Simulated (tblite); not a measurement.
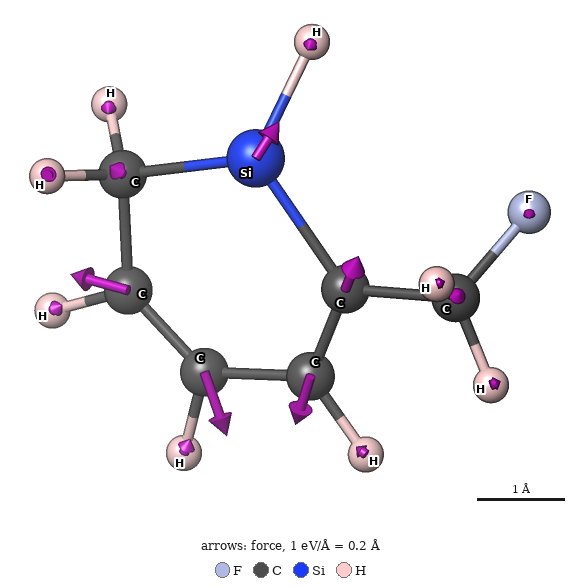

Starting geometry of C₆H₈FSi (charge +1) with the computed forces as purple arrows. The picture is a ball-and-stick view, seen at a tilt.

Theory: tblite 0.8.0, GFN2-xTB geometry optimisation, gas phase. 

Q: Is this structure relaxed? If not, where do the atoms go?

A: It isn't relaxed: the largest force vector, on a C atom, is 4.02 eV/Å. The final displacements have little in common with the starting forces (cosine between the two patterns 0.13). Over 93 geometry steps the energy falls by 22.6 kcal/mol. The atom that moves furthest after the best rigid fit is an H atom (1.11 Å). By element the largest moves are H 1.11 Å, F 1.08 Å, Si 0.31 Å, C 0.24 Å. Among the contacts that change: C–C 1.294 → 1.359 Å, C–Si 1.846 → 1.890 Å, H–Si 1.492 → 1.448 Å, C–H 1.122 → 1.080 Å. Among the angles between lasting bonds that change: C–Si–H 117.1° → 126.3°, C–Si–H 119.7° → 128.3°, C–C–Si 106.1° → 114.6°. Among other motions, torsion angles change about C–C by about 65°.

Time and hardware: the GFN2-xTB geometry optimisation behind this (16 atoms in its input) took 0.68 s on one thread of Arm Neoverse V1, with a peak memory of 0.18 GiB. The host was shared with other jobs, which can slow a run.
